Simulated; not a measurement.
SbH3SO: several calculations on one system

## 1. Relaxation

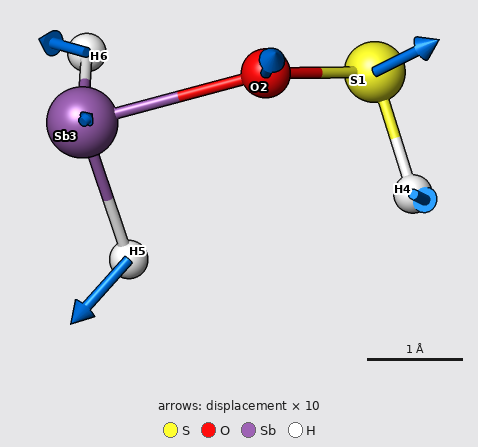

A relaxation of SbH3SO. The starting structure is drawn; blue arrows show the displacements, 10 times their true length. The two geometries are superimposed by the best rigid fit.

Style: ball-and-stick. Shown face on.

The run was meant to prepare an end point of a later path (inversion) calculation, from a guessed geometry; whether the relaxed structure still is that end point isn't judged here.

All numbers below come from RKS PBE/def2-SVP.

The input:
```yaml
crystal:
  periodic: [false, false, false]
  atoms:
    - { symbol: S, position_ang: [-0.57188, -1.56573, 0.3114] }
    - { symbol: O, position_ang: [-1.14252, -0.04062, 0.37529] }
    - { symbol: Sb, position_ang: [0.10393, 1.57383, 0.28441] }
    - { symbol: H, position_ang: [-0.58613, -1.72648, -1.02749] }
    - { symbol: H, position_ang: [0.87803, 0.97342, -1.12029] }
    - { symbol: H, position_ang: [1.31858, 0.78557, 1.17669] }
basis:
  gaussian: { orbitals: def2-SVP }
hamiltonian:
  xc: pbe
relax:
  f_tol: 0.015
  max_steps: 40
```

Run as
```bash
dft run input.yaml --threads 1 --pin off --max-ram 2048MiB --backend cpu --events-out ev --progress --plain --runs-dir out
```

### What did the optimiser do to the structure, and how much energy did it gain?

The atom that moves furthest after the best rigid fit is H5 (0.094 Å). Largest moves by element: H 0.094 Å, S 0.086 Å, O 0.066 Å, Sb 0.018 Å. Some distances before and after: S1–O2 1.630 → 1.688 Å, Sb3–H6 1.701 → 1.744 Å, Sb3–H5 1.713 → 1.748 Å, S1–H4 1.349 → 1.376 Å. Among the angles between lasting bonds that change: O2–Sb3–H5 92.0° → 95.8°, O2–Sb3–H6 92.6° → 96.4°, H5–Sb3–H6 86.8° → 88.9°. After 6 geometry steps the energy has fallen by 2.26 kcal/mol. Largest force component: 1.2 eV/Å at the start, 0.011 eV/Å at the end. Cost: 25 s on 1 thread of Intel(R) Xeon(R) Platinum 8259CL CPU @ 2.50GHz (Skylake/Cascade Lake), on a shared host, peak memory 0.15 GiB.

## 2. Relaxation

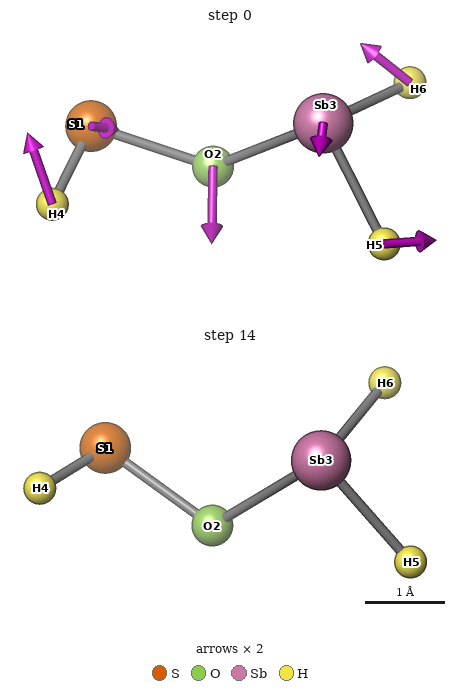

The structure of SbH3SO before (top) and after (bottom) a relaxation, at one scale. The purple arrows give the displacements, magnified 2 times.

A ball-and-stick model, seen at a tilt.

The run was meant to prepare an end point of a later path (inversion) calculation, from a guessed geometry; whether the relaxed structure still is that end point isn't judged here.

Level of theory: RKS PBE/def2-SVP. Set-up: no spin polarisation; force threshold 0.015 eV/Å; at most 40 steps.

Question: What changed between the two?

Answer: After 13 accepted moves (14 points after the start) the energy has fallen by 0.112 eV. The largest force component goes from 1.1 to 0.0062 eV/Å. The line search rejected the trial step at point 9 of the run, counted from 0. O2 moves most after the best rigid fit: 0.52 Å. Largest moves by element: O 0.52 Å, H 0.48 Å, S 0.26 Å, Sb 0.23 Å. Near-neighbour distances that change, for instance: S1–O2 1.630 → 1.692 Å, Sb3–H6 1.701 → 1.746 Å, O2–Sb3 2.042 → 2.072 Å, Sb3–H5 1.713 → 1.742 Å. Among the angles between lasting bonds that change: S1–O2–Sb3 121.6° → 113.1°, O2–Sb3–H6 92.6° → 95.6°, H5–Sb3–H6 86.8° → 89.5°. Among other motions, groups turn about O2–Sb3 by about 45°.

## 3. Path

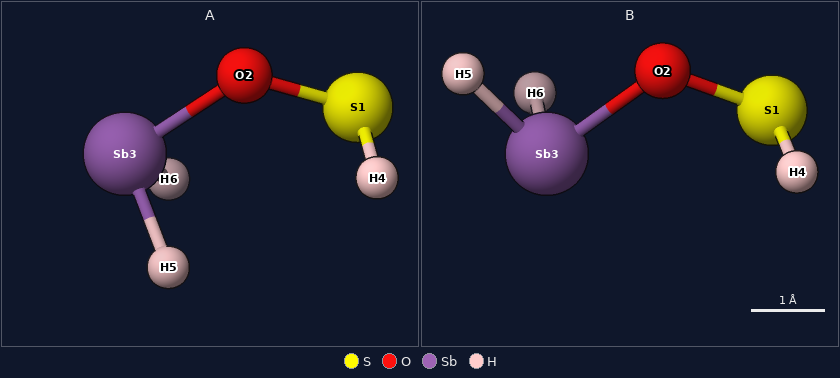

The two relaxed end points of a path for SbH$_{3}$SO. The picture is a ball-and-stick view, seen from a free direction.

These are results of an electronic-structure code, RKS PBE/def2-SVP, not measurements.

The input:
```yaml
crystal:
  periodic: [false, false, false]
  atoms:
    - { symbol: S, position_ang: [-0.639329, -1.615603, 0.327741] }
    - { symbol: O, position_ang: [-1.205863, -0.026532, 0.387032] }
    - { symbol: Sb, position_ang: [0.106097, 1.558372, 0.292636] }
    - { symbol: H, position_ang: [-0.547879, -1.767359, -1.036993] }
    - { symbol: H, position_ang: [0.900463, 1.044802, -1.177876] }
    - { symbol: H, position_ang: [1.386519, 0.80631, 1.20747] }
basis:
  gaussian: { orbitals: def2-SVP }
hamiltonian:
  xc: pbe
neb:
  order_check: false
  images: 7
  f_tol: 0.05
  max_iterations: 60
  initial_path: idpp
  final_atoms:
    - { symbol: S, position_ang: [-0.89648011, -1.68677306, 0.4279592] }
    - { symbol: O, position_ang: [-0.87298564, -0.0787617, -0.09834672] }
    - { symbol: Sb, position_ang: [1.04329323, 0.68525849, -0.29197463] }
    - { symbol: H, position_ang: [-0.91447097, -2.32580159, -0.79171643] }
    - { symbol: H, position_ang: [0.42007687, 2.27608366, -0.63284063] }
    - { symbol: H, position_ang: [1.22057462, 1.12998419, 1.38692922] }
```

Run as
```bash
dft run input.yaml --threads 1 --pin off --max-ram 2048MiB --backend cpu --events-out ev --progress --plain --runs-dir out
```

**Predict the minimum-energy path and its barrier.**

Forward barrier 2.68 eV, backward barrier 2.67 eV, with image 4 at the top; the reaction energy is +0.02 eV. The motion is an umbrella inversion at Sb3. No bond forms or breaks between the ends. Bond angles that change up to the highest image, for instance: H5–Sb3–H6 88.9° → 127.4°, O2–Sb3–H6 96.4° → 116.9°. The band is converged.

Energies of the converged images:

```tsv
image	path (Å)	E (eV)
0	0.00	0.000
1	0.45	0.022
2	0.90	0.205
3	1.35	1.023
4	1.80	2.681
5	2.29	0.846
6	2.79	0.077
7	3.28	0.024
8	3.78	0.015
```

The geometry at the top of the path:

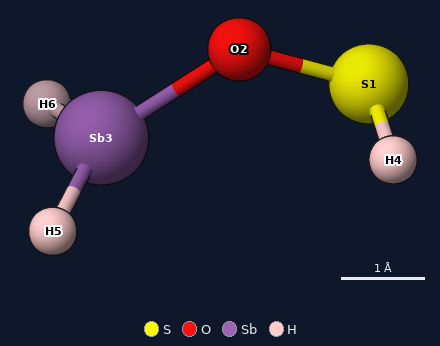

The run took 4.9 min on 1 thread of Intel(R) Xeon(R) Platinum 8259CL CPU @ 2.50GHz (Skylake/Cascade Lake), on a shared host, peak memory 0.15 GiB.
